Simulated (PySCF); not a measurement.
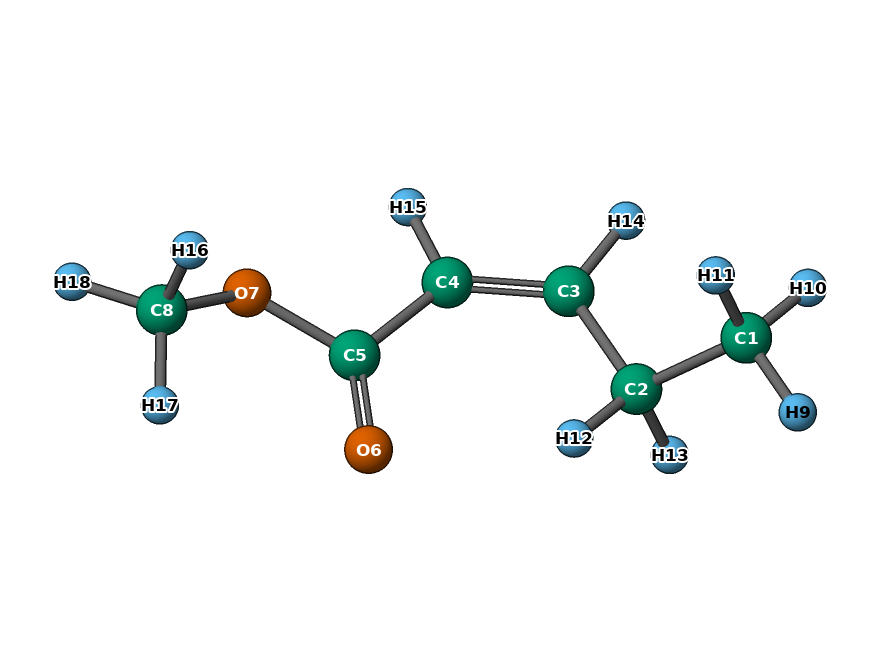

The questions are on isotropic NMR shieldings of the H atoms. Geometry: an image of a reaction path computed with GFN2-xTB, not a minimum. Method: GIAO PBE0/pcSseg-1 NMR shielding, non-relativistic, gas phase (PySCF 2.14.0).

> Which H atom is the most shielded (lowest chemical shift)?

H11 (30.81 ppm).

> Which H atom is the least shielded (highest chemical shift)?

H14 (25.19 ppm).

> How wide is the range of H shifts?

5.62 ppm.

Give the isotropic NMR shieldings of the H atoms atom by atom.

| atom | σ (ppm) |
| --- | --- |
| H9 | 30.45 |
| H10 | 30.70 |
| H11 | 30.81 |
| H12 | 27.40 |
| H13 | 29.70 |
| H14 | 25.19 |
| H15 | 25.68 |
| H16 | 28.33 |
| H17 | 26.81 |
| H18 | 28.05 |

The PBE0/pcSseg-1 NMR shielding run behind this (18 atoms in its input) took 33 s of wall time on one thread of Intel Xeon Platinum 8375C, with a peak memory of 0.9 GiB. The host was shared with other jobs, which can slow a run.
